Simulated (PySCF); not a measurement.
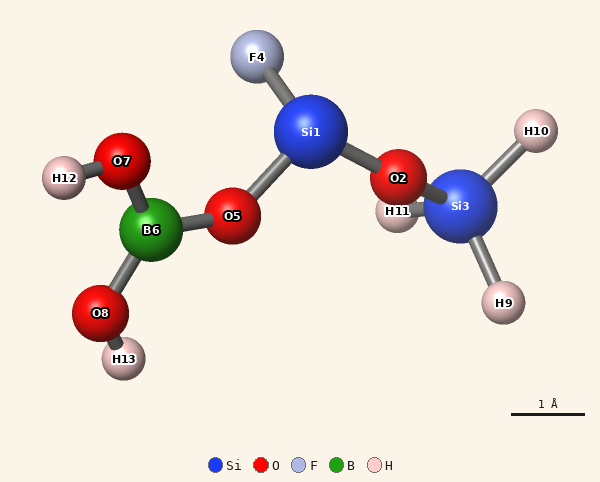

The structure as given in the input (ball-and-stick view, seen at a tilt; atoms are numbered from 1 in the order of the input). Bond lengths as drawn: B–O 1.34 to 1.35 Å, F–Si 1.63 Å, H–O 0.92 to 0.96 Å, H–Si 1.45 to 1.49 Å and O–Si 1.57 to 1.62 Å.

BSi2H5O4F: geometry relaxation

BSi2H5O4F, multiplicity 2, SMILES OB(O)O[Si](F)O[SiH3], computed with PBE0-D3(BJ)/def2-SVP geometry optimisation, gas phase (PySCF 2.14.0).

### Log
```
step   0  E = -1006.67596704  max force = 0.039785
step   1  E = -1006.68673556  max force = 0.008796
step   2  E = -1006.68701676  max force = 0.002432
step   3  E = -1006.68707558  max force = 0.001300
step   4  E = -1006.68712946  max force = 0.002796
step   5  E = -1006.68716756  max force = 0.001929
step   6  E = -1006.68718794  max force = 0.000930
step   7  E = -1006.68719765  max force = 0.001088
step   8  E = -1006.68719912  max force = 0.002522
step   9  E = -1006.68722011  max force = 0.002261
step  10  E = -1006.68726375  max force = 0.000850
step  11  E = -1006.68727300  max force = 0.000890
step  12  E = -1006.68729301  max force = 0.000926
step  13  E = -1006.68730299  max force = 0.000712
step  14  E = -1006.68732957  max force = 0.000578
step  15  E = -1006.68736061  max force = 0.001101
step  16  E = -1006.68742481  max force = 0.001551
step  17  E = -1006.68744319  max force = 0.001231
step  18  E = -1006.68746891  max force = 0.000748
step  19  E = -1006.68748875  max force = 0.000217
step  20  E = -1006.68749858  max force = 0.000510
step  21  E = -1006.68750608  max force = 0.000541
step  22  E = -1006.68751145  max force = 0.000307
optimisation converged
```

### Trajectory as extended XYZ (Å, eV, eV/Å), 17 of the 23 frames kept, from step=0 to step=22
```
13
Properties=species:S:1:pos:R:3:forces:R:3 step=0 energy=-27393.04834
Si    0.2404    1.0628   -0.3194   -1.3446   1.6698  -1.3848
O     1.6052    0.5518    0.2622    0.5526  -0.0626   0.8864
Si    3.0241   -0.2254    0.2225    0.8125  -0.0369   0.8505
F     0.3537    0.9467   -1.9369   -0.0244   0.0687  -0.1489
O    -0.9383    0.0583    0.1322    0.0806  -0.7281   0.4304
B    -2.2873   -0.0253    0.1218    0.0020  -0.4652   0.1546
O    -3.0208    1.0340   -0.2389   -0.4566   0.7828  -0.2498
O    -2.8739   -1.1832    0.4848   -2.0458   1.0722  -0.3943
H     3.1607   -0.7749    1.5955    0.3233  -0.2279   0.0115
H     4.0325    0.8075   -0.0471    0.5323   0.0835  -0.1173
H     3.0066   -1.2629   -0.7892    0.1124  -0.6297  -0.5586
H    -3.9686    0.8792   -0.2085   -0.0035  -0.0808   0.0160
H    -2.3241   -1.8860    0.7284    1.4592  -1.4456   0.5042
13
Properties=species:S:1:pos:R:3:forces:R:3 step=1 energy=-27393.34136
Si    0.1335    1.0430   -0.4027   -0.2488   0.0585  -0.0362
O     1.5421    0.5196    0.2188    0.4523  -0.1073   0.1831
Si    3.0243   -0.2455    0.2302   -0.0764  -0.0235  -0.1233
F     0.2345    0.9635   -2.0204   -0.0034  -0.0174  -0.0343
O    -1.0325   -0.0266    0.0862   -0.0827  -0.0875   0.0022
B    -2.4065   -0.0467    0.0659   -0.0315   0.1635  -0.0561
O    -3.0949    1.0663   -0.3076    0.1225  -0.0876   0.0363
O    -3.0811   -1.1745    0.4240    0.0747   0.0330  -0.0005
H     3.2638   -0.8633    1.5666   -0.0735   0.0706   0.0029
H     4.1192    0.7259   -0.0663   -0.0884   0.0302   0.0316
H     3.0349   -1.3165   -0.8086    0.0021  -0.0094  -0.0040
H    -4.0444    0.9167   -0.2792   -0.0438   0.0120  -0.0077
H    -2.4753   -1.8813    0.6663   -0.0031  -0.0351   0.0060
13
Properties=species:S:1:pos:R:3:forces:R:3 step=3 energy=-27393.35061
Si    0.1245    0.9917   -0.4051    0.0193   0.0557  -0.0405
O     1.5499    0.4979    0.2205   -0.0667   0.0013   0.0240
Si    3.0399   -0.2354    0.2202    0.0081   0.0160   0.0028
F     0.2255    0.8842   -2.0226    0.0033  -0.0034  -0.0038
O    -1.0369   -0.0789    0.0893    0.0363  -0.0455   0.0179
B    -2.4086   -0.0476    0.0724   -0.0669  -0.0011   0.0015
O    -3.0594    1.0944   -0.2693    0.0298   0.0231  -0.0044
O    -3.1137   -1.1629    0.4045   -0.0214  -0.0288   0.0118
H     3.2688   -0.8202    1.5710    0.0160  -0.0146  -0.0004
H     4.0875    0.7849   -0.0667    0.0209  -0.0062  -0.0092
H     3.0885   -1.3117   -0.8123    0.0015   0.0009   0.0022
H    -4.0153    0.9840   -0.2478    0.0227  -0.0057   0.0001
H    -2.5332   -1.8997    0.6192   -0.0030   0.0083  -0.0019
13
Properties=species:S:1:pos:R:3:forces:R:3 step=4 energy=-27393.35208
Si    0.1143    0.9644   -0.4068    0.0927   0.0210  -0.0480
O     1.5460    0.4914    0.2260   -0.1438   0.0207   0.0116
Si    3.0447   -0.2222    0.2185    0.0357   0.0188   0.0164
F     0.2216    0.8356   -2.0229    0.0003   0.0126   0.0052
O    -1.0383   -0.1142    0.0931    0.0217  -0.0850   0.0417
B    -2.4099   -0.0561    0.0777    0.0131  -0.0108   0.0051
O    -3.0232    1.1085   -0.2538   -0.0482   0.0414  -0.0114
O    -3.1428   -1.1569    0.3973   -0.0138   0.0117  -0.0015
H     3.2847   -0.8079    1.5675    0.0173  -0.0119  -0.0099
H     4.0773    0.8141   -0.0682    0.0188  -0.0139  -0.0068
H     3.1070   -1.2943   -0.8172   -0.0018  -0.0049  -0.0034
H    -3.9821    1.0296   -0.2396    0.0019  -0.0021  -0.0004
H    -2.5819   -1.9114    0.6017    0.0059   0.0025   0.0013
13
Properties=species:S:1:pos:R:3:forces:R:3 step=6 energy=-27393.35367
Si    0.1092    0.9409   -0.4000    0.0272  -0.0017  -0.0223
O     1.5375    0.4827    0.2480   -0.0108  -0.0070   0.0478
Si    3.0457   -0.2158    0.2161    0.0158  -0.0084  -0.0342
F     0.2298    0.8058   -2.0145   -0.0038   0.0033   0.0036
O    -1.0371   -0.1490    0.1023   -0.0348   0.0144  -0.0013
B    -2.4086   -0.0566    0.0799    0.0222  -0.0126  -0.0005
O    -2.9950    1.1197   -0.2647    0.0067   0.0035  -0.0042
O    -3.1698   -1.1364    0.4044   -0.0024   0.0013   0.0012
H     3.3110   -0.8284    1.5480   -0.0065   0.0058   0.0034
H     4.0729    0.8277   -0.0661   -0.0065   0.0027   0.0017
H     3.1040   -1.2688   -0.8400   -0.0026   0.0002   0.0015
H    -3.9552    1.0603   -0.2580   -0.0047  -0.0008   0.0020
H    -2.6271   -1.9017    0.6178    0.0004  -0.0006   0.0013
13
Properties=species:S:1:pos:R:3:forces:R:3 step=7 energy=-27393.35394
Si    0.1109    0.9379   -0.3870   -0.0186  -0.0075  -0.0093
O     1.5362    0.4774    0.2649    0.0330  -0.0207   0.0559
Si    3.0453   -0.2199    0.2121    0.0038  -0.0069  -0.0385
F     0.2359    0.8087   -2.0015   -0.0019  -0.0033  -0.0020
O    -1.0373   -0.1543    0.1109   -0.0240   0.0439  -0.0159
B    -2.4081   -0.0550    0.0784    0.0107  -0.0016  -0.0019
O    -2.9870    1.1199   -0.2857    0.0153  -0.0147  -0.0001
O    -3.1773   -1.1260    0.4128    0.0030  -0.0039   0.0008
H     3.3222   -0.8477    1.5344   -0.0083   0.0070   0.0045
H     4.0701    0.8267   -0.0671   -0.0081   0.0043   0.0020
H     3.0936   -1.2605   -0.8568   -0.0006   0.0008   0.0029
H    -3.9475    1.0640   -0.2835   -0.0014   0.0028   0.0012
H    -2.6396   -1.8905    0.6414   -0.0028  -0.0001   0.0003
13
Properties=species:S:1:pos:R:3:forces:R:3 step=8 energy=-27393.35398
Si    0.1194    0.9264   -0.3277   -0.1297  -0.0309   0.0164
O     1.5337    0.4521    0.3363    0.1257  -0.0569   0.0608
Si    3.0438   -0.2379    0.1953   -0.0242   0.0085  -0.0363
F     0.2608    0.8147   -1.9416    0.0060  -0.0126  -0.0197
O    -1.0404   -0.1681    0.1505    0.0231   0.1192  -0.0369
B    -2.4074   -0.0468    0.0726   -0.0304   0.0155  -0.0225
O    -2.9541    1.1172   -0.3719    0.0264  -0.0560   0.0242
O    -3.2073   -1.0841    0.4399    0.0143  -0.0122   0.0046
H     3.3684   -0.9211    1.4781   -0.0073   0.0054   0.0070
H     4.0553    0.8236   -0.0748   -0.0060   0.0052   0.0009
H     3.0514   -1.2292   -0.9203    0.0044   0.0005   0.0060
H    -3.9155    1.0765   -0.3927    0.0077   0.0120  -0.0018
H    -2.6907   -1.8426    0.7298   -0.0099   0.0025  -0.0028
13
Properties=species:S:1:pos:R:3:forces:R:3 step=10 energy=-27393.35574
Si    0.1351    0.9277   -0.2849    0.0121   0.0111  -0.0101
O     1.5426    0.4276    0.3866   -0.0437  -0.0324  -0.0027
Si    3.0453   -0.2618    0.1806    0.0012   0.0301   0.0167
F     0.2890    0.8056   -1.8980    0.0015  -0.0027   0.0002
O    -1.0518   -0.1336    0.1842    0.0396  -0.0009   0.0164
B    -2.4167   -0.0270    0.0706   -0.0258  -0.0065  -0.0090
O    -2.9571    1.1214   -0.4141   -0.0091   0.0141   0.0062
O    -3.2172   -1.0620    0.4432    0.0051   0.0057  -0.0009
H     3.4040   -0.9627    1.4448    0.0085  -0.0046  -0.0053
H     4.0459    0.8076   -0.0995    0.0076  -0.0061  -0.0079
H     3.0204   -1.2342   -0.9503   -0.0004  -0.0053  -0.0024
H    -3.9176    1.0820   -0.4547    0.0011  -0.0025  -0.0010
H    -2.7045   -1.8100    0.7648    0.0023  -0.0001  -0.0003
13
Properties=species:S:1:pos:R:3:forces:R:3 step=11 energy=-27393.35599
Si    0.1389    0.9241   -0.2776    0.0284   0.0134  -0.0116
O     1.5419    0.4186    0.4007   -0.0458  -0.0267  -0.0070
Si    3.0444   -0.2670    0.1777    0.0079   0.0233   0.0117
F     0.2989    0.7936   -1.8896   -0.0005   0.0014   0.0010
O    -1.0540   -0.1291    0.1918    0.0179  -0.0096   0.0119
B    -2.4184   -0.0204    0.0704   -0.0130  -0.0045   0.0128
O    -2.9547    1.1288   -0.4165   -0.0064   0.0143  -0.0015
O    -3.2218   -1.0536    0.4417    0.0005   0.0030  -0.0063
H     3.4173   -0.9715    1.4358    0.0058  -0.0022  -0.0032
H     4.0412    0.8041   -0.1099    0.0049  -0.0045  -0.0063
H     3.0101   -1.2364   -0.9557   -0.0014  -0.0042  -0.0009
H    -3.9150    1.0911   -0.4619   -0.0013  -0.0035  -0.0004
H    -2.7115   -1.8018    0.7664    0.0030  -0.0003  -0.0002
13
Properties=species:S:1:pos:R:3:forces:R:3 step=12 energy=-27393.35653
Si    0.1459    0.9207   -0.2772    0.0476   0.0268  -0.0076
O     1.5407    0.4057    0.4127   -0.0335  -0.0182  -0.0116
Si    3.0430   -0.2759    0.1744    0.0166   0.0051  -0.0015
F     0.3126    0.7722   -1.8872   -0.0043   0.0035   0.0051
O    -1.0572   -0.1153    0.1987   -0.0315  -0.0241   0.0078
B    -2.4222   -0.0060    0.0761    0.0219  -0.0068   0.0112
O    -2.9595    1.1485   -0.3962   -0.0005   0.0129  -0.0050
O    -3.2234   -1.0462    0.4312   -0.0070   0.0011  -0.0016
H     3.4382   -0.9694    1.4317   -0.0014   0.0044   0.0013
H     4.0348    0.7928   -0.1394   -0.0034   0.0004  -0.0022
H     2.9952   -1.2564   -0.9493   -0.0030  -0.0011   0.0015
H    -3.9194    1.1080   -0.4471   -0.0036  -0.0031   0.0022
H    -2.7113   -1.7980    0.7448    0.0019  -0.0009   0.0005
13
Properties=species:S:1:pos:R:3:forces:R:3 step=14 energy=-27393.35753
Si    0.1545    0.9056   -0.2777   -0.0098   0.0172   0.0272
O     1.5378    0.3707    0.4190    0.0210  -0.0207  -0.0173
Si    3.0459   -0.2926    0.1597    0.0039  -0.0014  -0.0020
F     0.3216    0.7515   -1.8871   -0.0004  -0.0029  -0.0015
O    -1.0615   -0.1155    0.2007   -0.0297   0.0016  -0.0230
B    -2.4260    0.0136    0.0916    0.0269   0.0125   0.0122
O    -2.9554    1.1925   -0.3281    0.0023  -0.0139  -0.0080
O    -3.2358   -1.0322    0.4085   -0.0050  -0.0074   0.0029
H     3.4919   -0.9265    1.4312   -0.0025   0.0062   0.0031
H     4.0091    0.7771   -0.2304   -0.0050   0.0033  -0.0015
H     2.9795   -1.3201   -0.9202   -0.0005   0.0004   0.0028
H    -3.9158    1.1586   -0.3778    0.0020   0.0045   0.0039
H    -2.7285   -1.8021    0.6840   -0.0032   0.0006   0.0011
13
Properties=species:S:1:pos:R:3:forces:R:3 step=15 energy=-27393.35837
Si    0.1618    0.8874   -0.2637   -0.0566   0.0078   0.0467
O     1.5372    0.3263    0.4274    0.0447  -0.0265  -0.0236
Si    3.0520   -0.3114    0.1382   -0.0094   0.0043   0.0075
F     0.3251    0.7467   -1.8748    0.0053  -0.0094  -0.0072
O    -1.0677   -0.1230    0.2062    0.0047   0.0233  -0.0307
B    -2.4301    0.0302    0.1080    0.0054   0.0179  -0.0103
O    -2.9439    1.2289   -0.2751    0.0023  -0.0271   0.0005
O    -3.2552   -1.0125    0.3948    0.0020  -0.0062   0.0102
H     3.5543   -0.8849    1.4170    0.0010   0.0035   0.0017
H     3.9756    0.7638   -0.3258   -0.0023   0.0023  -0.0030
H     2.9718   -1.3807   -0.8992    0.0017  -0.0002   0.0026
H    -3.9049    1.2084   -0.3225    0.0059   0.0083   0.0037
H    -2.7588   -1.7987    0.6429   -0.0047   0.0021   0.0019
13
Properties=species:S:1:pos:R:3:forces:R:3 step=16 energy=-27393.36012
Si    0.1741    0.8513   -0.2460   -0.0798  -0.0118   0.0469
O     1.5360    0.2322    0.4224    0.0531  -0.0263  -0.0216
Si    3.0658   -0.3498    0.0924   -0.0247   0.0149   0.0230
F     0.3261    0.7434   -1.8611    0.0078  -0.0094  -0.0130
O    -1.0817   -0.1362    0.2034    0.0504   0.0290  -0.0436
B    -2.4395    0.0621    0.1410   -0.0317   0.0314   0.0096
O    -2.9245    1.3001   -0.1427    0.0016  -0.0358  -0.0030
O    -3.2915   -0.9744    0.3676    0.0107  -0.0026   0.0016
H     3.6701   -0.7759    1.3841    0.0083  -0.0028  -0.0018
H     3.8994    0.7232   -0.5232    0.0006   0.0004  -0.0042
H     2.9848   -1.5125   -0.8386    0.0003  -0.0003   0.0008
H    -3.8864    1.3087   -0.1715    0.0075   0.0096   0.0016
H    -2.8153   -1.7916    0.5453   -0.0042   0.0038   0.0035
13
Properties=species:S:1:pos:R:3:forces:R:3 step=18 energy=-27393.36132
Si    0.1844    0.8013   -0.2228   -0.0326  -0.0011   0.0109
O     1.5323    0.1209    0.4178    0.0143  -0.0191  -0.0065
Si    3.0792   -0.3870    0.0472   -0.0147   0.0137   0.0104
F     0.3309    0.7381   -1.8416    0.0045  -0.0044  -0.0025
O    -1.0996   -0.1599    0.1974    0.0385   0.0089  -0.0193
B    -2.4496    0.0923    0.1701   -0.0309   0.0110   0.0013
O    -2.8901    1.3586   -0.0522    0.0005  -0.0099  -0.0012
O    -3.3374   -0.9198    0.3672    0.0110   0.0047   0.0058
H     3.7673   -0.7056    1.3280    0.0022  -0.0028  -0.0020
H     3.8171    0.6964   -0.6655    0.0046  -0.0010   0.0001
H     3.0252   -1.6015   -0.8167    0.0012  -0.0041   0.0012
H    -3.8510    1.4084   -0.0587    0.0023   0.0028  -0.0008
H    -2.8912   -1.7615    0.5029   -0.0009   0.0013   0.0026
13
Properties=species:S:1:pos:R:3:forces:R:3 step=19 energy=-27393.36186
Si    0.1878    0.7894   -0.2156    0.0073   0.0068  -0.0112
O     1.5289    0.0870    0.4179   -0.0022  -0.0077  -0.0007
Si    3.0807   -0.3988    0.0395   -0.0019   0.0034  -0.0012
F     0.3392    0.7453   -1.8349    0.0012   0.0002   0.0040
O    -1.1047   -0.1637    0.1909   -0.0030  -0.0032  -0.0014
B    -2.4533    0.1003    0.1685   -0.0035  -0.0047   0.0066
O    -2.8836    1.3652   -0.0770    0.0032   0.0077  -0.0024
O    -3.3473   -0.8996    0.3948    0.0007   0.0010   0.0029
H     3.7721   -0.7403    1.3126   -0.0037   0.0005   0.0030
H     3.8108    0.7058   -0.6487    0.0015  -0.0017   0.0015
H     3.0378   -1.5950   -0.8502    0.0019  -0.0021   0.0004
H    -3.8439    1.4263   -0.0737   -0.0023  -0.0011  -0.0018
H    -2.9073   -1.7413    0.5492    0.0008   0.0007   0.0002
13
Properties=species:S:1:pos:R:3:forces:R:3 step=21 energy=-27393.36233
Si    0.1936    0.7700   -0.2313    0.0278   0.0060  -0.0099
O     1.5199    0.0294    0.3914   -0.0113   0.0043  -0.0058
Si    3.0847   -0.4254    0.0307    0.0077  -0.0049   0.0022
F     0.3464    0.7530   -1.8507   -0.0047  -0.0006   0.0069
O    -1.1142   -0.1652    0.1635   -0.0267  -0.0053   0.0056
B    -2.4589    0.1204    0.1718    0.0220  -0.0077   0.0033
O    -2.8752    1.3890   -0.0774   -0.0002   0.0089  -0.0014
O    -3.3613   -0.8633    0.4324   -0.0085  -0.0007  -0.0012
H     3.7595   -0.7809    1.3090   -0.0030   0.0010   0.0017
H     3.8108    0.7021   -0.6241   -0.0014  -0.0004   0.0011
H     3.0755   -1.6057   -0.8810   -0.0008   0.0009  -0.0001
H    -3.8339    1.4662   -0.0491   -0.0014  -0.0013  -0.0014
H    -2.9294   -1.7090    0.5882    0.0005  -0.0002  -0.0010
13
Properties=species:S:1:pos:R:3:forces:R:3 step=22 energy=-27393.36248
Si    0.1962    0.7600   -0.2453    0.0158   0.0006   0.0010
O     1.5155    0.0042    0.3735   -0.0082   0.0050  -0.0079
Si    3.0871   -0.4390    0.0295    0.0049  -0.0032   0.0046
F     0.3459    0.7491   -1.8648   -0.0040  -0.0022   0.0021
O    -1.1189   -0.1656    0.1490   -0.0138  -0.0010   0.0050
B    -2.4605    0.1319    0.1749    0.0149  -0.0035  -0.0026
O    -2.8688    1.4054   -0.0637   -0.0018   0.0040   0.0000
O    -3.3686   -0.8450    0.4415   -0.0049  -0.0001  -0.0022
H     3.7496   -0.7919    1.3150   -0.0003  -0.0005   0.0002
H     3.8126    0.6946   -0.6155   -0.0008  -0.0002   0.0011
H     3.0960   -1.6176   -0.8844   -0.0014   0.0005   0.0003
H    -3.8266    1.4898   -0.0243    0.0004   0.0002  -0.0007
H    -2.9422   -1.6952    0.5879   -0.0008   0.0003  -0.0008
```

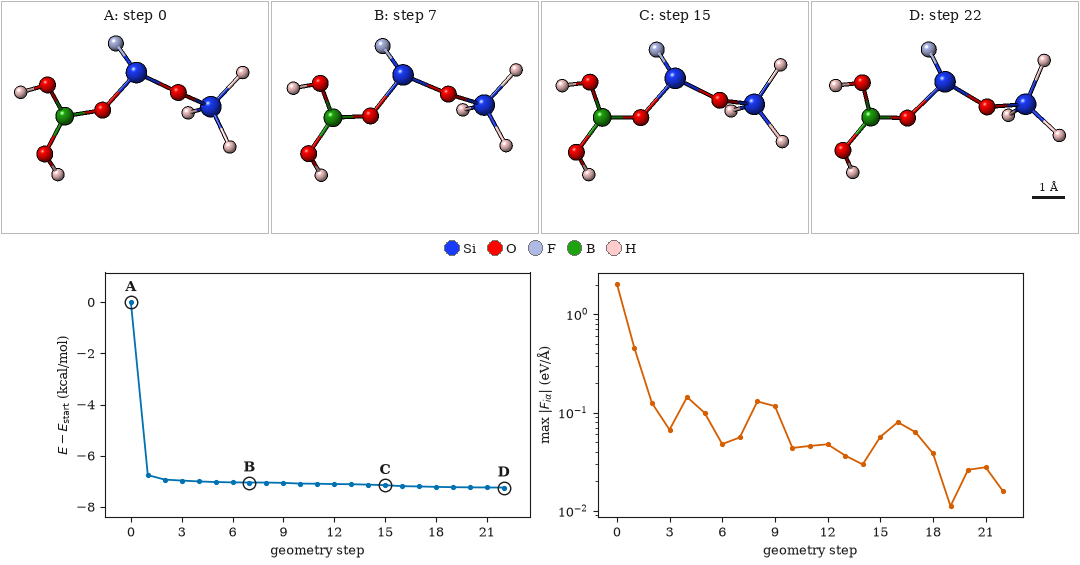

Frames of the relaxation (ball-and-stick view, seen at a tilt) above the curves, on which the letters mark them (steps are counted from 0).

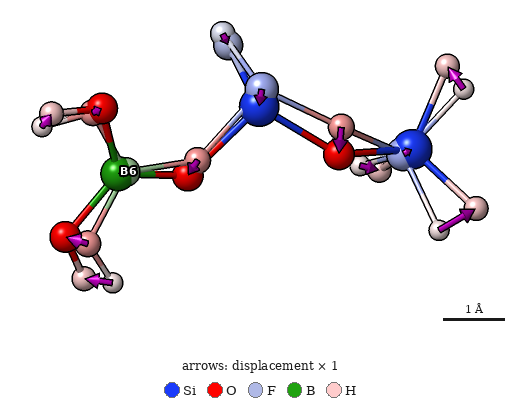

Start (faint) and end (solid) with the displacements as pink arrows, at true length (ball-and-stick view, seen at a tilt). The two geometries are laid on each other by the best rigid fit. H9 moves most after the best rigid fit: 0.72 Å. By element the largest moves are H 0.72 Å, O 0.45 Å, Si 0.29 Å, F 0.21 Å, B 0.13 Å. Among the contacts that change: Si1–O2 1.569 → 1.642 Å, O2–Si3 1.618 → 1.669 Å, Si1–O5 1.613 → 1.656 Å, Si3–H11 1.449 → 1.491 Å. Among the angles that change: Si1–O2–Si3 155.5° → 143.3°, Si1–O5–B6 140.0° → 131.2°, B6–O8–H13 117.7° → 111.6°. Over 22 geometry steps the energy falls by 7.24 kcal/mol. The largest force component goes from 2 to 0.016 eV/Å. (Atoms are counted from 1 in the order of the input.)

The run was set up as follows.

### Input file
```
{"job": {"xc": "PBE0", "basis": "def2-SVP", "d3": "d3bj", "grid": 2, "kind": "geom", "shake": 0.01}, "charge": 0, "multiplicity": 2}
Si     0.240364     1.062752    -0.319428
O      1.605164     0.551851     0.262180
Si     3.024070    -0.225437     0.222448
F      0.353735     0.946736    -1.936924
O     -0.938267     0.058258     0.132243
B     -2.287272    -0.025323     0.121821
O     -3.020828     1.034019    -0.238914
O     -2.873901    -1.183163     0.484807
H      3.160702    -0.774900     1.595506
H      4.032554     0.807489    -0.047056
H      3.006604    -1.262903    -0.789199
H     -3.968566     0.879245    -0.208482
H     -2.324148    -1.885995     0.728401
```

The first line tells a small driver script what to run in PySCF; the rest is the geometry in Å.

Run as:
```bash
OMP_NUM_THREADS=1 python <driver script> task.json out
```

### Results in brief

```json
{"quantity": "outcome", "value": "converged"}
{"quantity": "total energy", "value": "−1006.687511 hartree"}
{"quantity": "⟨S²⟩", "value": "0.751"}
{"quantity": "dipole moment", "value": "1.28 D"}
{"quantity": "point group", "value": "C1"}
{"quantity": "hardware", "value": "1 CPU thread, shared host"}
{"quantity": "wall time", "value": "4.9 min"}
{"quantity": "peak memory", "value": "0.72 GiB"}
```

Hardware used: one thread of Intel Xeon 6975P-C. The machine was shared with other jobs.
